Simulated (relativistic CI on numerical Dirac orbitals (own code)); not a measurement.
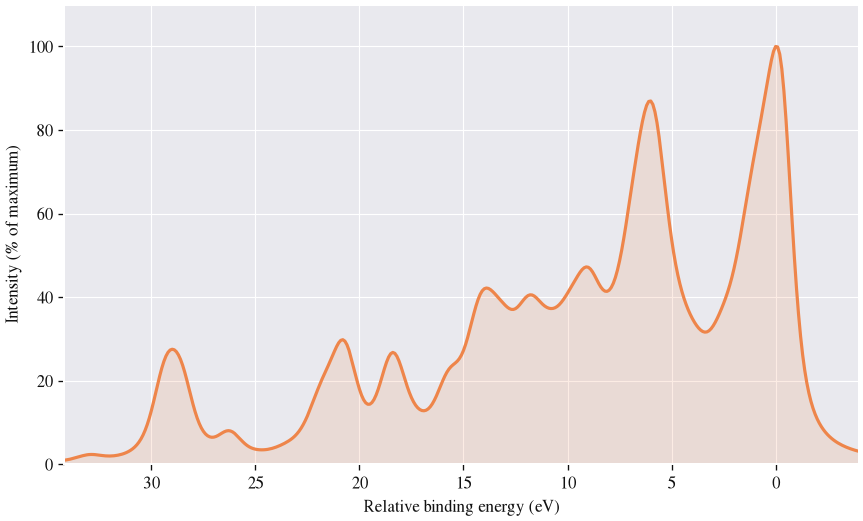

3p photoemission of nominal Ni³⁺ (d⁷) with U_dd = 7.6, U_pd = 9.2, 10Dq = −0.5 (ligand 0), V(eg) = 1.15, V(t2g) = −1.95 eV, final-state hopping scaled by 0.8. Charge-transfer multiplet model of a cubic metal–ligand cluster, up to 2 ligand holes (L), atomic integrals computed for Dirac–Coulomb–Breit ions and scaled by 0.8, 300 K, Voigt broadening (Lorentzian 0.9 eV, Gaussian 0.8 eV). Energies are counted from the highest peak in the lower part of the range.

Question: Estimate the charge-transfer energy Δ and the make-up of the ground state.

Answer: Δ = 0.4 eV, below U_dd, on the charge-transfer side of the Zaanen–Sawatzky–Allen scheme. The ground state is 57 % d⁷, 40 % d⁸L and 3 % d⁹L², with 7.46 d electrons and S = 1.50. The main maxima lie at 0.0 eV (100), 6.0 eV (87), 9.1 eV (47), 11.8 eV (41), 13.9 eV (42), 18.4 eV (27), 20.8 eV (30), 26.3 eV (8) and 29.0 eV (28), heights in % of the largest.
